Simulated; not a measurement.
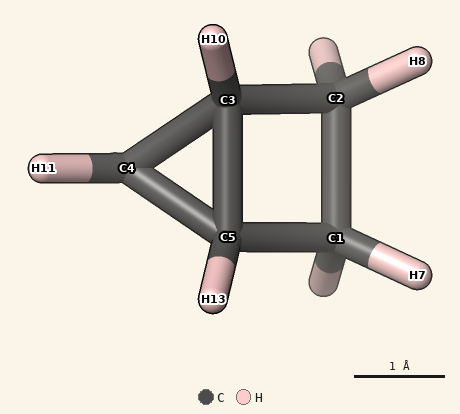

This is the input geometry for a relaxation of C$_{5}$H$_{8}$. The picture is a stick view, seen at a tilt.

The start comes from PBE-D4/def2-SVP.

The calculation used RKS PBE0-D4/def2-TZVP.

Input file:
```yaml
crystal:
  periodic: [false, false, false]
  atoms:
    - {symbol: C, position_ang: [-0.804872, 0.706567, -0.652143]}
    - {symbol: C, position_ang: [-0.923270, -0.804882, -0.268492]}
    - {symbol: C, position_ang: [0.192697, -0.615489, 0.766972]}
    - {symbol: C, position_ang: [1.437234, -0.085995, 0.104729]}
    - {symbol: C, position_ang: [0.309044, 0.869846, 0.389957]}
    - {symbol: H, position_ang: [-0.525145, 0.941792, -1.701796]}
    - {symbol: H, position_ang: [-1.721310, 1.274751, -0.400044]}
    - {symbol: H, position_ang: [-1.902982, -1.044495, 0.188667]}
    - {symbol: H, position_ang: [-0.720179, -1.547781, -1.069869]}
    - {symbol: H, position_ang: [0.221324, -1.078670, 1.766039]}
    - {symbol: H, position_ang: [2.315392, 0.012089, 0.762162]}
    - {symbol: H, position_ang: [1.679841, -0.369256, -0.936375]}
    - {symbol: H, position_ang: [0.442227, 1.741533, 1.050195]}
basis:
  gaussian: {orbitals: def2-TZVP}
hamiltonian: {xc: pbe0, dispersion: d4}
relax: {f_tol: 0.005, max_steps: 150}
```

Launched with:
```bash
dft run in.yaml --threads 4 --pin off --events-out ev --progress --plain --max-ram 10444MiB
```

Where does the relaxation end?

The atom that moves furthest after the best rigid fit is H12 (0.038 Å). By element the largest moves are H 0.038 Å, C 0.018 Å. Near-neighbour distances that change, for instance: C3–H10 1.102 → 1.083 Å, C1–H6 1.111 → 1.094 Å, C3–C5 1.537 → 1.522 Å, C3–C4 1.506 → 1.492 Å. The energy falls by 0.058 eV in 4 geometry steps. Largest force component: 0.57 eV/Å at the start, 0.0019 eV/Å at the end. Cost: 18 s on 4 threads of Arm Neoverse V1, with other jobs on the host.

Final geometry:

```xyz
13

C    -0.7957    0.7014   -0.6475
C    -0.9133   -0.7996   -0.2665
C     0.1890   -0.6077    0.7661
C     1.4198   -0.0850    0.1032
C     0.3042    0.8632    0.3927
H    -0.5130    0.9336   -1.6782
H    -1.7027    1.2547   -0.4023
H    -1.8818   -1.0309    0.1779
H    -0.7060   -1.5313   -1.0526
H     0.2240   -1.0647    1.7469
H     2.2887    0.0095    0.7439
H     1.6446   -0.3633   -0.9237
H     0.4421    1.7200    1.0401
```
